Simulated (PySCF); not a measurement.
## Electronic structure of C5H7F2NOSi in real space

```yaml
atoms:
  - { symbol: N, position_ang: [3.9516, 0.2124, -0.5686] }
  - { symbol: C, position_ang: [2.8710, 0.2478, -0.1493] }
  - { symbol: Si, position_ang: [1.1253, 0.2827, 0.4815] }
  - { symbol: C, position_ang: [0.3482, -1.4215, 0.2937] }
  - { symbol: C, position_ang: [-1.1699, -1.3048, 0.3101] }
  - { symbol: F, position_ang: [-1.5519, -0.9259, 1.5784] }
  - { symbol: O, position_ang: [-1.6806, -0.4196, -0.6176] }
  - { symbol: C, position_ang: [-1.4350, 0.9534, -0.3979] }
  - { symbol: C, position_ang: [0.0249, 1.3298, -0.6547] }
  - { symbol: F, position_ang: [0.1760, 2.6839, -0.4472] }
  - { symbol: H, position_ang: [1.1562, 0.8123, 1.8679] }
  - { symbol: H, position_ang: [0.6588, -1.8406, -0.6765] }
  - { symbol: H, position_ang: [0.6774, -2.1204, 1.0768] }
  - { symbol: H, position_ang: [-1.6533, -2.2704, 0.0921] }
  - { symbol: H, position_ang: [-1.7240, 1.2459, 0.6257] }
  - { symbol: H, position_ang: [-2.0844, 1.5014, -1.0956] }
  - { symbol: H, position_ang: [0.2693, 1.1006, -1.7082] }
```

Geometry: PBE0-D3(BJ)/def2-SVP.

The calculation used PBE0/pcSseg-1, SCF density, gas phase, non-relativistic in PySCF.

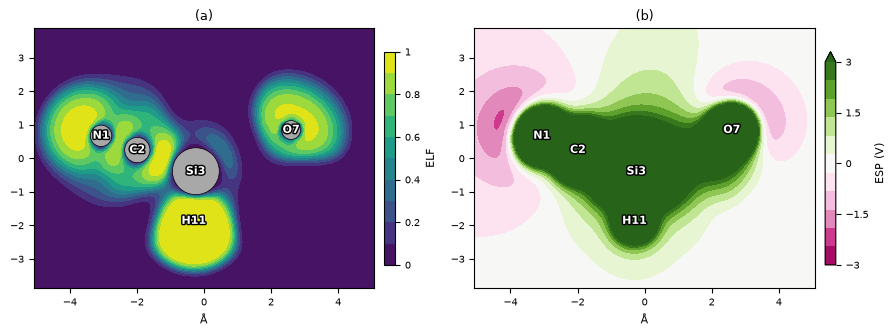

Figure 1. (a) ELF; (b) molecular electrostatic potential on the plane of atoms C2, Si3 and H11. Grey discs cover the atomic cores in the ELF map.

> Read the bonding off the picture.

- The section cuts through N, C, Si, O and H sites.
- C–N (1.16 Å): the ELF peaks at about 0.90 between the atoms (a multiple bond).
- C–Si (1.86 Å): the ELF peaks at about 1 between the atoms, as expected for a covalent bond.
- The ELF also peaks beside O7 and N1, away from the bonds: lone-pair regions.
- In this plane, outside the dense part of the molecule, the potential is most negative (−2.0 V) near N1.

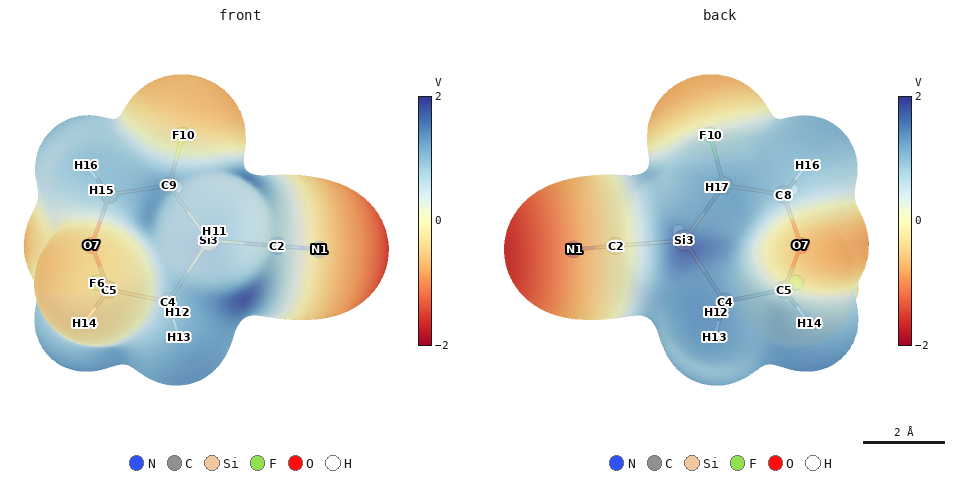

Figure 2. The molecular electrostatic potential painted on the density surface at 0.002 e/bohr³, seen from the front and from behind; the colour scale runs from red (negative) to blue (positive).

> Which sites attract a positive test charge, and which a negative one?

A positive charge is drawn to the negative regions and a negative charge to the positive ones. The most negative region (about −1.6 V, or −37 kcal/mol for a unit charge) lies over N1, the most positive (about +1.8 V, or +42 kcal/mol for a unit charge) over Si3. N1 is a likely acceptor of a hydrogen bond.

> What dipole moment does the calculation give?

Its dipole moment is 3.20 D.

Time and hardware: the PBE0/pcSseg-1 NMR shielding run behind this (17 atoms in its input) took 34 s on one thread of Intel Xeon 6975P-C, with a peak memory of 0.95 GiB. The host was shared, so the time is rough.
